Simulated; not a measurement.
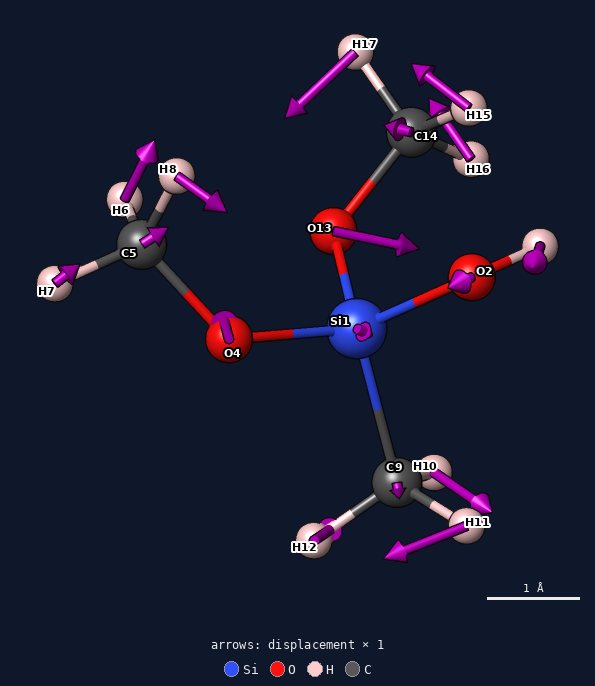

This is a relaxation of C3H10O3Si. The starting structure is drawn; purple arrows show the displacements, at their true length. The two geometries are superimposed by the best rigid fit.

Style: ball-and-stick. Shown at a tilt.

The run prepares the start of a later molecular dynamics calculation, from a guessed geometry.

Computed with RKS B3LYP-D4/6-31G.

Input
```yaml
crystal:
  periodic: [false, false, false]
  atoms:
    - { symbol: Si, position_ang: [0.0, 0.0, 0.0] }
    - { symbol: O, position_ang: [0.0, 0.0, 1.68] }
    - { symbol: H, position_ang: [-0.9095, -0.2814, 2.0171] }
    - { symbol: O, position_ang: [1.5842, 0.0, -0.5594] }
    - { symbol: C, position_ang: [2.3503, -1.1632, -0.836] }
    - { symbol: H, position_ang: [1.7187, -1.9052, -1.3675] }
    - { symbol: H, position_ang: [3.2179, -0.8926, -1.4733] }
    - { symbol: H, position_ang: [2.7141, -1.6023, 0.1163] }
    - { symbol: C, position_ang: [-0.8808, 1.5259, -0.6227] }
    - { symbol: H, position_ang: [-1.9334, 1.2723, -0.8671] }
    - { symbol: H, position_ang: [-0.8624, 2.3106, 0.1622] }
    - { symbol: H, position_ang: [-0.3704, 1.9025, -1.5336] }
    - { symbol: O, position_ang: [-0.7913, -1.3709, -0.5594] }
    - { symbol: C, position_ang: [-1.5365, -2.2685, 0.2501] }
    - { symbol: H, position_ang: [-1.2251, -2.1576, 1.3097] }
    - { symbol: H, position_ang: [-2.6187, -2.04, 0.1571] }
    - { symbol: H, position_ang: [-1.349, -3.3106, -0.083] }
basis:
  gaussian: { orbitals: "6-31G" }
hamiltonian:
  xc: b3lyp
  dispersion: d4
relax:
  f_tol: 0.02
  max_steps: 40
output:
  orbitals: {}
```

Launched with:
```bash
dft run input.yaml --threads 1 --pin off --max-ram 2048MiB --backend cpu --events-out ev --progress --plain --runs-dir out
```

Describe the change and its energy.

Over 17 accepted moves (20 points after the start) the energy falls by 0.566 eV. The largest force component goes from 1.8 to 0.0037 eV/Å. The line search rejected the trial steps at points 4, 12, 14 of the run, counted from 0. The largest move after the best rigid fit is that of H17, 1.08 Å. By element the largest moves are H 1.08 Å, O 1.00 Å, C 0.37 Å, Si 0.27 Å. Near-neighbour distances that change, for instance: O2–H3 1.010 → 0.969 Å, Si1–O13 1.679 → 1.716 Å, O13–C14 1.420 → 1.449 Å, Si1–O4 1.680 → 1.704 Å. Among the angles between lasting bonds that change: Si1–O2–H3 109.5° → 124.7°, O2–Si1–C9 109.5° → 115.2°, O2–Si1–O4 109.4° → 103.9°. Among other motions, groups turn about Si1–O13 by about 90°, O13–C14 by about 80°, Si1–O4 by about 60°.

Limits of the set-up: the basis has no polarisation functions, which atoms past neon need.

The B3LYP-D4/6-31G relaxation behind this (17 atoms in its input) took 2.8 min on one thread of Arm Neoverse V2, with a peak memory of 0.22 GiB. The host was shared with other jobs. The program was a development build.
